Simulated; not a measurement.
# MoS2/WS2: band offsets and transmission through a thin layer, part 3 of 5

Is the second crystal in MoS2/WS2 a barrier for electrons, for holes, or both? The lead is MoS2 2H layers and the layer set into it WS2 2H layers, on a common net of side 3.17 Å (+0.0 % and +0.0 % against typed lattice constants near PBE's). Layer spacings come from each crystal relaxed along the normal on that net, and the joins take the mean spacing. The first steps treat the bulk crystals alone.

PBE+D3(BJ) DFT, plane waves, PAW files (the session's first sound run).

So far. Step 3 (Band edges, crystal MoS2 2H layers): The searched edges give 0.757 eV, against 0.770 eV on the mesh. Step 5 (Band edges, crystal WS2 2H layers): The searched edges give 0.878 eV, against 0.885 eV on the mesh.

## 6. Transmission through the layer, stack MoS2 24 / WS2 6, barrier thickness 12.12 Å

This step: PBE DFT, plane waves, PAW files; ballistic transmission by layer matching, the first crystal as both leads.

System of this step: MoS2 (24) / WS2 (6). The cell holds 30 atoms: 20 S, 8 Mo and 2 W. Its edges and angles: a = 3.170 Å, b = 3.170 Å, c = 60.385 Å, α = 90.0°, β = 90.0°, γ = 120.0°. Regions: 0: MoS2, 24 atoms (16 S and 8 Mo); 1: WS2, 6 atoms (4 S and 2 W). The structure's axis is c.

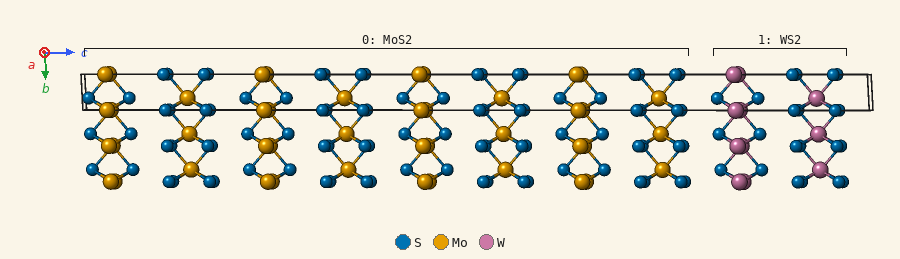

The cell of this step (sulfur blue, molybdenum orange, tungsten pink). Bonds to atoms that aren't drawn are left out. 1×3×1 cells are drawn. Some periodic images of atoms are drawn too.

The layer is set into the first crystal, whose middle serves as both leads. T(E) is solved over a window about the lead's gap, at the wavevectors (0, 0) and (0.1771, 0.1771).

Input file input.yaml:

```yaml
crystal:
  lattice:
    - [3.17, 0.0, 0.0]
    - [-1.585, 2.74530053, 0.0]
    - [0.0, 0.0, 60.3853270882]
  atoms:
    - { symbol: S, position: [0.3333333333, 0.6666666667, 0.0] }
    - { symbol: Mo, position: [0.0, 0.0, 0.0258151227] }
    - { symbol: S, position: [0.3333333333, 0.6666666667, 0.0516302454] }
    - { symbol: S, position: [0.0, 0.0, 0.0999020509] }
    - { symbol: Mo, position: [0.3333333333, 0.6666666667, 0.1257171736] }
    - { symbol: S, position: [0.0, 0.0, 0.1515322963] }
    - { symbol: S, position: [0.3333333333, 0.6666666667, 0.1998041018] }
    - { symbol: Mo, position: [0.0, 0.0, 0.2256192245] }
    - { symbol: S, position: [0.3333333333, 0.6666666667, 0.2514343473] }
    - { symbol: S, position: [0.0, 0.0, 0.2997061528] }
    - { symbol: Mo, position: [0.3333333333, 0.6666666667, 0.3255212755] }
    - { symbol: S, position: [0.0, 0.0, 0.3513363982] }
    - { symbol: S, position: [0.3333333333, 0.6666666667, 0.3996082037] }
    - { symbol: Mo, position: [0.0, 0.0, 0.4254233264] }
    - { symbol: S, position: [0.3333333333, 0.6666666667, 0.4512384491] }
    - { symbol: S, position: [0.0, 0.0, 0.4995102546] }
    - { symbol: Mo, position: [0.3333333333, 0.6666666667, 0.5253253773] }
    - { symbol: S, position: [0.0, 0.0, 0.5511405] }
    - { symbol: S, position: [0.3333333333, 0.6666666667, 0.5994123055] }
    - { symbol: Mo, position: [0.0, 0.0, 0.6252274282] }
    - { symbol: S, position: [0.3333333333, 0.6666666667, 0.6510425509] }
    - { symbol: S, position: [0.0, 0.0, 0.6993143564] }
    - { symbol: Mo, position: [0.3333333333, 0.6666666667, 0.7251294791] }
    - { symbol: S, position: [0.0, 0.0, 0.7509446018] }
    - { symbol: S, position: [0.3333333333, 0.6666666667, 0.7992931036] }
    - { symbol: W, position: [0.0, 0.0, 0.8252764028] }
    - { symbol: S, position: [0.3333333333, 0.6666666667, 0.851259702] }
    - { symbol: S, position: [0.0, 0.0, 0.8996848999] }
    - { symbol: W, position: [0.3333333333, 0.6666666667, 0.9256681991] }
    - { symbol: S, position: [0.0, 0.0, 0.9516514983] }
kpoints:
  mp_grid: { grid: [12, 12, 1] }
scf:
  occupations: { method: fermi_dirac, width: 0.02585 }
  max_iter: 120
hamiltonian:
  xc: pbe
output:
  eigenvalues: true
  transmission:
    leads: [[9, 15]]
    kpoints: [[0.0, 0.0], [0.1771, 0.1771]]
    e_range: [-1.88, 2.42]
    de: 0.05
  write_potential: true
  write_density: true
  volumetric_format: npy
```

The run is started by

```console
$ dft run input.yaml --threads 8 --pin off --max-ram 20480MiB --backend cpu --events-out ev --progress --plain --runs-dir out
```

Numbers of over 12 decimals in the logs are rounded to 6 here.

The program printed:

```text
[...]
Crystal: 30 atoms, lattice volume = 525.510 Å³
Basis set: ecut = 420 eV, 10245 PW (Γ)
Bands: 160, of which v1, the nominal top of the filled ones, is band 130 counted from 1 (129 counted from 0)
Symmetry: 12 space group operations
[...]
k-points: 19 of 144
[...]
SCF iter   1: F=—  HF=-78484.652115 eV  |F-HF|=—  |Δ(HF+E_count)|=         —  Δρ=5.52e-3  dr2=7.86e-2  ethr=1.77e-3  ⟨swp⟩=6.0  Hψ=12464  notcnv=0  defer=3
[...]
SCF iter   9: F=-78484.704058 eV  HF=-78484.704058 eV  |F-HF|=2.58e-8  |Δ(HF+E_count)|=   1.22e-7  Δρ=3.04e-6  dr2=7.69e-8  ethr=3.85e-11  ⟨swp⟩=7.1  Hψ=10533  notcnv=0
SCF 1 converged in 9 iterations: F = -78484.704058 eV  dr2 = 7.69e-8
[...]
transmission: 17 of 170 steps passed
transmission: 35 of 170 steps passed
[...]
transmission: 170 of 170 steps passed
SCF converged after 9 iterations
Free energy (F): -78484.704058 eV
[...]
Internal energy: -78484.704057 eV  (E = F + TS)
E sigma→0 (E₀):  -78484.704057 eV
Entropy (-TS):   -0.000000 eV (-0.000 meV/atom)
Fermi energy:    11.843058 eV
[...]
--- Band table (eV; the first three rows and the last of 19) ---
  k-point 0: bands = [... 126 lower, 11.2981, 11.4057, 11.4221, 11.5076, 13.4229, 13.4229, 13.4231, 13.4231, ... 26 higher]
  k-point 1: bands = [... 126 lower, 11.1125, 11.1823, 11.1917, 11.2677, 13.3164, 13.3192, 13.3237, 13.3297, ... 26 higher]
  k-point 2: bands = [... 126 lower, 10.5714, 10.5763, 10.5888, 10.6429, 12.8661, 12.9063, 12.9466, 13.0250, ... 26 higher]
  k-point 18: bands = [... 126 lower, 10.7000, 10.7257, 10.7880, 10.8983, 12.3627, 12.3627, 12.3630, 12.3630, ... 26 higher]
--- Transmission ---
  basis      : 85 plane waves across, 85 finite elements along
  points     : 2, as listed
  energies   : 87 from -1.880000 to 2.420000 eV about the Fermi level, 0.050000 eV apart; the leads are filled to 0.000000 eV, and channels, transmission and decay are at 0.020000 eV
  crystal 0  : S4Mo2, at the sites [9, 15], period 12.0652 Å, over 52.28 Å; its Hamiltonian steps by up to 0.0 meV
    offset         : up to 0.0000 Å between an atom of the period and one for which it stands
    channels       : 0.000000e0 a spin
    conductance    : none, the energies end too early or step too widely for 300 K: set another output.transmission.e_range or a lower de, or, where they end at an eighth of basis.ecutwfc, a higher one
    slowest decay  : 0.1959 /Å at (0.1771, 0.1771)
  junction   : crystal 0 to crystal 0, 28.71 to 77.03 Å
    transmission   : 0.000000e0 a spin
[...]
```

Run time: 20 s. Hardware: 8 threads of Intel Xeon at 2.70GHz, shared host; peak memory 3.9 GiB.

This step gave:

* free energy: -78484.7041 eV
* Fermi energy: 11.84 eV
* potential step in the lower lead: 0 meV
* slowest decay in the lead, at its filling level: 0.1959 Å⁻¹

One spin. The transmission, mean over the listed wavevectors by energy, zero at the Fermi level:

```
energy (eV)  transmission, mean over the listed wavevectors
    -1.7300                                           0.455
    -1.4800                                           0.282
    -1.2300                                           0.429
    -0.9800                                           0.441
    -0.7300                                           0.475
    -0.5800                                           0.500
    -0.4800                                           0.451
    -0.2300                                               0
     0.0200                                               0
     0.2700                                               0
     0.5200                                           0.131
     0.7700                                           0.381
     1.0200                                           0.499
     1.2700                                          0.0164
     1.5200                                               0
     1.7700                                          0.0917
     1.8200                                           0.306
     1.9200                                            1.01
     2.0200                                               0
     2.2700                                               0
```

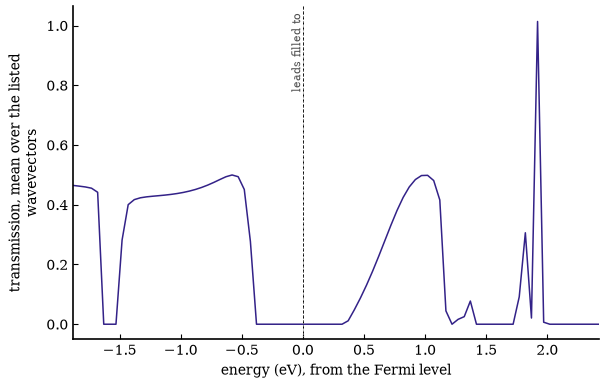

Transmission, mean over the listed wavevectors, plotted against energy.

Lower lead, k parallel (0, 0); values up to 1.494 1/Å, a degenerate pair printed once or twice; energies at which all values exceed this have no row. Table of Im kz of the slowest decaying states by energy, zero at the Fermi level:

```
energy (eV)  decay 1 (Å⁻¹)  decay 2 (Å⁻¹)  decay 3 (Å⁻¹)  decay 4 (Å⁻¹)
     -1.480          0.674          0.963           1.03              -
     -0.980          0.694          0.892          0.987              -
     -0.480          0.693          0.803          0.930              -
      0.020          0.405          0.650          0.676          0.858
      0.520          0.566          0.652          0.753           1.48
      1.020          0.585          0.600           1.43              -
      1.520          0.334          0.592           1.37              -
      2.020          0.180          0.592          0.623           1.32
```

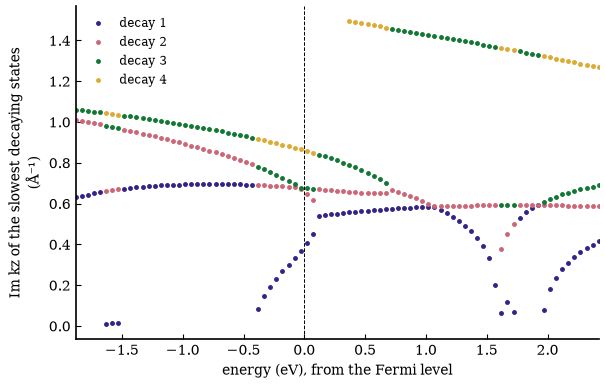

Im kz of the slowest decaying states, plotted against energy.

Lower lead, k parallel (0.1771, 0.1771); values up to 1.494 1/Å, a degenerate pair printed once or twice; energies at which all values exceed this have no row. The Im kz of the slowest decaying states by energy, zero at the Fermi level:

```
energy (eV)  decay 1 (Å⁻¹)  decay 2 (Å⁻¹)  decay 3 (Å⁻¹)  decay 4 (Å⁻¹)
     -1.480          0.268          0.552          0.990           1.01
     -0.980          0.282          0.573          0.642           1.00
     -0.480          0.264          0.569          0.776           1.02
      0.020          0.196          0.568          0.863          0.965
      0.520          0.563          0.603          0.827          0.939
      1.020          0.309          0.552          0.826          0.895
      1.520          0.126          0.545          0.792          0.838
      2.020          0.074          0.244          0.567          0.743
```

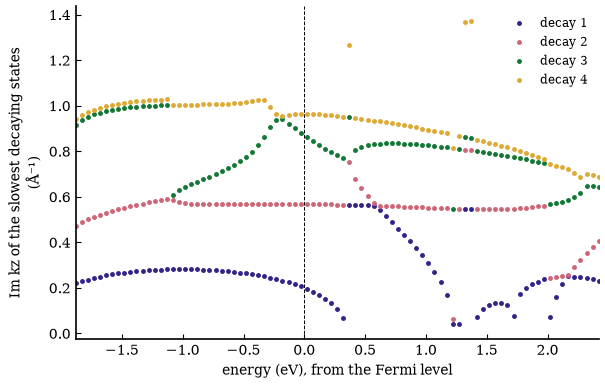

Im kz of the slowest decaying states against energy.

At the listed wavevectors the lead's channels close after -0.43 eV and open again at +0.37 eV (grid energies). At +0.57 eV, 0.2 eV over the upper of these grid energies, the mean transmission is 0.18, and at -0.63 eV it is 0.49.

## 7. T(E) of the stack, stack MoS2 24 / WS2 12, barrier thickness 24.24 Å

System of this step: MoS2 (24) / WS2 (12). The cell holds 36 atoms: 24 S, 8 Mo and 4 W. Its edges and angles: a = 3.170 Å, b = 3.170 Å, c = 72.510 Å, α = 90.0°, β = 90.0°, γ = 120.0°. Regions: 0: MoS2, 24 atoms (16 S and 8 Mo); 1: WS2, 12 atoms (8 S and 4 W). The structure's axis is c.

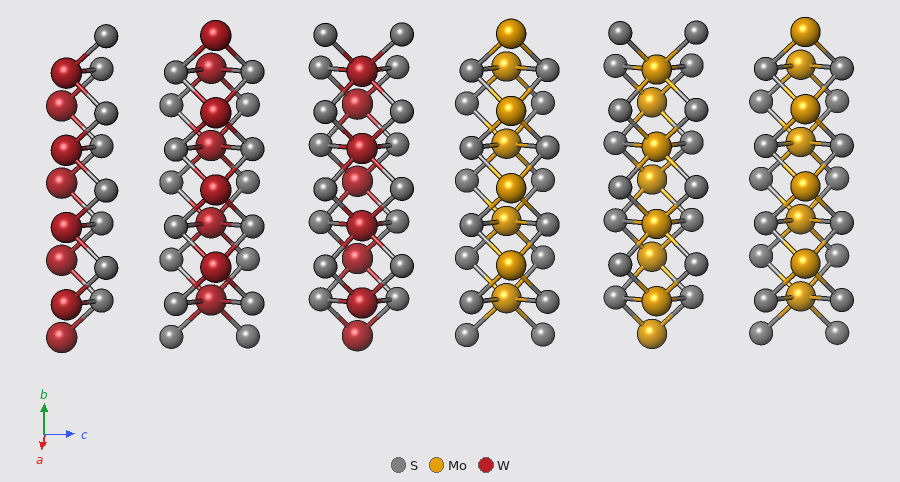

The cell of this step (sulfur grey, molybdenum orange, tungsten red). Drawn is a stretch of 32 Å of the 73 Å that the cell measures along c, seen along the normal of the bc plane, with neighbouring cells across it.

A thicker layer on the same net, with the same lead.

Input file input.yaml:

```yaml
crystal:
  lattice:
    - [3.17, 0.0, 0.0]
    - [-1.585, 2.74530053, 0.0]
    - [0.0, 0.0, 72.5097100052]
  atoms:
    - { symbol: S, position: [0.3333333333, 0.6666666667, 0.0] }
    - { symbol: Mo, position: [0.0, 0.0, 0.0214985638] }
    - { symbol: S, position: [0.3333333333, 0.6666666667, 0.0429971277] }
    - { symbol: S, position: [0.0, 0.0, 0.0831973817] }
    - { symbol: Mo, position: [0.3333333333, 0.6666666667, 0.1046959455] }
    - { symbol: S, position: [0.0, 0.0, 0.1261945094] }
    - { symbol: S, position: [0.3333333333, 0.6666666667, 0.1663947634] }
    - { symbol: Mo, position: [0.0, 0.0, 0.1878933273] }
    - { symbol: S, position: [0.3333333333, 0.6666666667, 0.2093918911] }
    - { symbol: S, position: [0.0, 0.0, 0.2495921451] }
    - { symbol: Mo, position: [0.3333333333, 0.6666666667, 0.271090709] }
    - { symbol: S, position: [0.0, 0.0, 0.2925892728] }
    - { symbol: S, position: [0.3333333333, 0.6666666667, 0.3327895269] }
    - { symbol: Mo, position: [0.0, 0.0, 0.3542880907] }
    - { symbol: S, position: [0.3333333333, 0.6666666667, 0.3757866545] }
    - { symbol: S, position: [0.0, 0.0, 0.4159869086] }
    - { symbol: Mo, position: [0.3333333333, 0.6666666667, 0.4374854724] }
    - { symbol: S, position: [0.0, 0.0, 0.4589840362] }
    - { symbol: S, position: [0.3333333333, 0.6666666667, 0.4991842903] }
    - { symbol: Mo, position: [0.0, 0.0, 0.5206828541] }
    - { symbol: S, position: [0.3333333333, 0.6666666667, 0.542181418] }
    - { symbol: S, position: [0.0, 0.0, 0.582381672] }
    - { symbol: Mo, position: [0.3333333333, 0.6666666667, 0.6038802358] }
    - { symbol: S, position: [0.0, 0.0, 0.6253787997] }
    - { symbol: S, position: [0.3333333333, 0.6666666667, 0.6656429255] }
    - { symbol: W, position: [0.0, 0.0, 0.687281545] }
    - { symbol: S, position: [0.3333333333, 0.6666666667, 0.7089201644] }
    - { symbol: S, position: [0.0, 0.0, 0.7492481621] }
    - { symbol: W, position: [0.3333333333, 0.6666666667, 0.7708867816] }
    - { symbol: S, position: [0.0, 0.0, 0.792525401] }
    - { symbol: S, position: [0.3333333333, 0.6666666667, 0.8328533987] }
    - { symbol: W, position: [0.0, 0.0, 0.8544920181] }
    - { symbol: S, position: [0.3333333333, 0.6666666667, 0.8761306376] }
    - { symbol: S, position: [0.0, 0.0, 0.9164586352] }
    - { symbol: W, position: [0.3333333333, 0.6666666667, 0.9380972547] }
    - { symbol: S, position: [0.0, 0.0, 0.9597358741] }
kpoints:
  mp_grid: { grid: [12, 12, 1] }
scf:
  occupations: { method: fermi_dirac, width: 0.02585 }
  max_iter: 120
hamiltonian:
  xc: pbe
output:
  eigenvalues: true
  transmission:
    leads: [[9, 15]]
    kpoints: [[0.0, 0.0], [0.1771, 0.1771]]
    e_range: [-1.88, 2.42]
    de: 0.05
  write_potential: true
  write_density: true
  volumetric_format: npy
  elf: true
```

The program printed:

```text
[...]
Crystal: 36 atoms, lattice volume = 631.023 Å³
Basis set: ecut = 420 eV, 12279 PW (Γ)
Bands: 192, of which v1, the nominal top of the filled ones, is band 156 counted from 1 (155 counted from 0)
Symmetry: 12 space group operations
[...]
k-points: 19 of 144
[...]
SCF iter   1: F=—  HF=-102867.369355 eV  |F-HF|=—  |Δ(HF+E_count)|=         —  Δρ=5.44e-3  dr2=8.92e-2  ethr=1.77e-3  ⟨swp⟩=6.0  Hψ=14986  notcnv=0  defer=2
[...]
SCF iter   9: F=-102867.431368 eV  HF=-102867.431368 eV  |F-HF|=4.26e-8  |Δ(HF+E_count)|=   1.25e-7  Δρ=2.93e-6  dr2=9.34e-8  ethr=3.21e-11  ⟨swp⟩=7.2  Hψ=13375  notcnv=0
SCF 1 converged in 9 iterations: F = -102867.431368 eV  dr2 = 9.34e-8
[...]
transmission: 23 of 204 steps passed
transmission: 41 of 204 steps passed
[...]
transmission: 204 of 204 steps passed
SCF converged after 9 iterations
Free energy (F): -102867.431368 eV
[...]
Internal energy: -102867.431368 eV  (E = F + TS)
E sigma→0 (E₀):  -102867.431368 eV
Entropy (-TS):   -0.000000 eV (-0.000 meV/atom)
Fermi energy:    11.926118 eV
[...]
--- Band table (eV; the first three rows and the last of 19) ---
  k-point 0: bands = [... 152 lower, 11.4336, 11.4942, 11.5263, 11.6065, 13.4890, 13.4890, 13.4892, 13.4892, ... 32 higher]
  k-point 1: bands = [... 152 lower, 11.2259, 11.2614, 11.2997, 11.3595, 13.3825, 13.3853, 13.3898, 13.3957, ... 32 higher]
  k-point 2: bands = [... 152 lower, 10.6422, 10.6622, 10.7018, 10.7180, 12.9332, 12.9691, 13.0182, 13.0815, ... 32 higher]
  k-point 18: bands = [... 152 lower, 10.8090, 10.8664, 10.9361, 10.9948, 12.4287, 12.4287, 12.4291, 12.4291, ... 32 higher]
--- Transmission ---
  basis      : 85 plane waves across, 102 finite elements along
  points     : 2, as listed
[...]
channels       : 0.000000e0 a spin
[...]
slowest decay  : 0.1919 /Å at (0.1771, 0.1771)
  junction   : crystal 0 to crystal 0, 28.71 to 89.15 Å
    transmission   : 0.000000e0 a spin
[...]
```

Elapsed: 29 s, on 8 threads; peak memory 5.3 GiB.

Numbers from this step:

```
free energy  : -102867.4314 eV
Fermi energy : 11.93 eV
```

One spin. Transmission, mean over the listed wavevectors against energy, zero at the Fermi level:

```
energy (eV)  transmission, mean over the listed wavevectors
     -1.780                                           0.376
     -1.580                                               0
     -1.380                                           0.320
     -1.180                                           0.434
     -0.980                                           0.499
     -0.780                                           0.445
     -0.580                                           0.499
     -0.380                                               0
     -0.180                                               0
      0.020                                               0
      0.220                                               0
      0.420                                         0.00229
      0.620                                           0.160
      0.720                                           0.497
      0.820                                           0.409
      0.970                                           0.496
      1.020                                           0.490
      1.220                                         0.00192
      1.320                                           0.500
      1.420                                               0
      1.620                                               0
      1.820                                          0.0197
      2.020                                               0
      2.220                                               0
      2.420                                               0
```

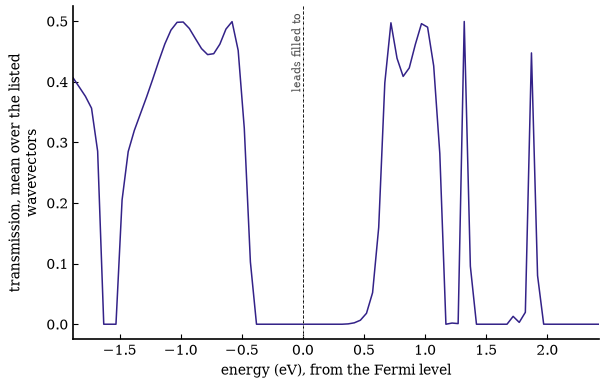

Transmission, mean over the listed wavevectors, plotted against energy.

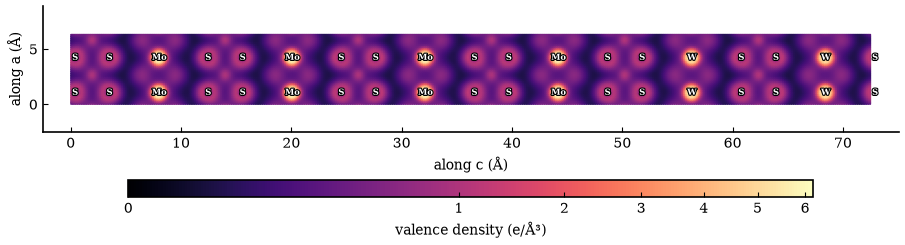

Valence density in the ca plane at fractional y = 0.667, with atoms of S and Mo and W within 0.2 Å of it. It is the smooth field of the valence electrons, not physical close to the nuclei. The colour scale is stretched toward low values.

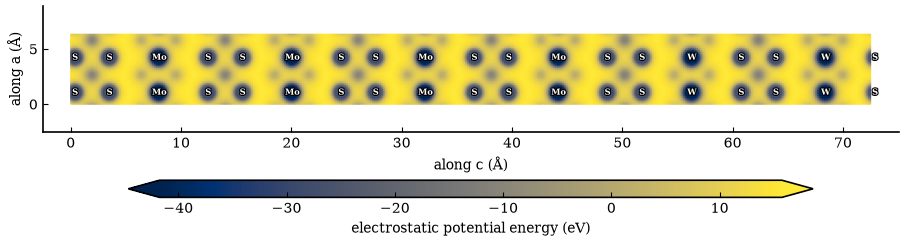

Electrostatic potential energy in the ca plane at fractional y = 0.667, with atoms of S and Mo and W within 0.2 Å of it. With pseudopotentials it is smooth inside the atoms' cores, unlike the true potential.

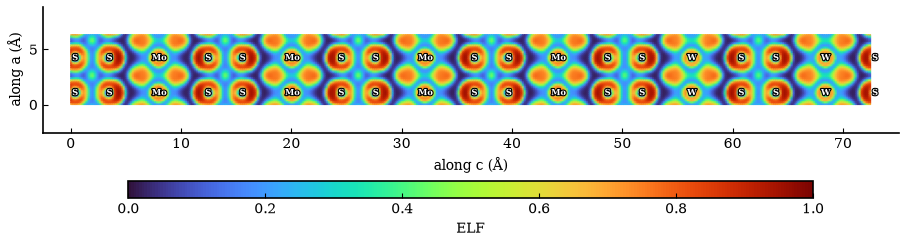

ELF in the ca plane at fractional y = 0.667, with atoms of S and Mo and W within 0.2 Å of it. It is the smooth field of the valence electrons, not physical close to the nuclei.

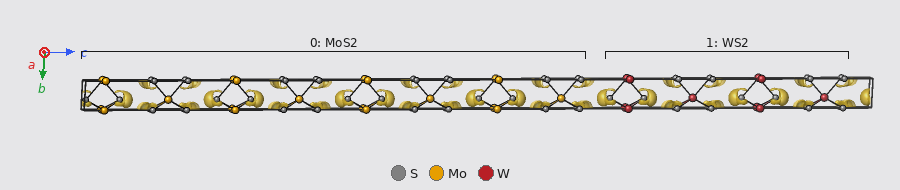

Surface of ELF = 0.85. Bonds to atoms that aren't drawn are left out.

At the listed wavevectors the lead's channels close after -0.43 eV and open again at +0.37 eV (grid energies). At +0.57 eV, 0.2 eV over the upper of these grid energies, the mean transmission is 0.052, and at -0.63 eV it is 0.49.

[end of part 3 of 5]

[Logs are printed without paths, hosts, clocks, repeated set-up lines and the standing remarks that a program may print on its own settings, such as how far it seeks lower states.]

[Hosts, paths, dates, database ids (printed as entryN), source tags and the programs' standing remarks are cut or masked in the printed files.]
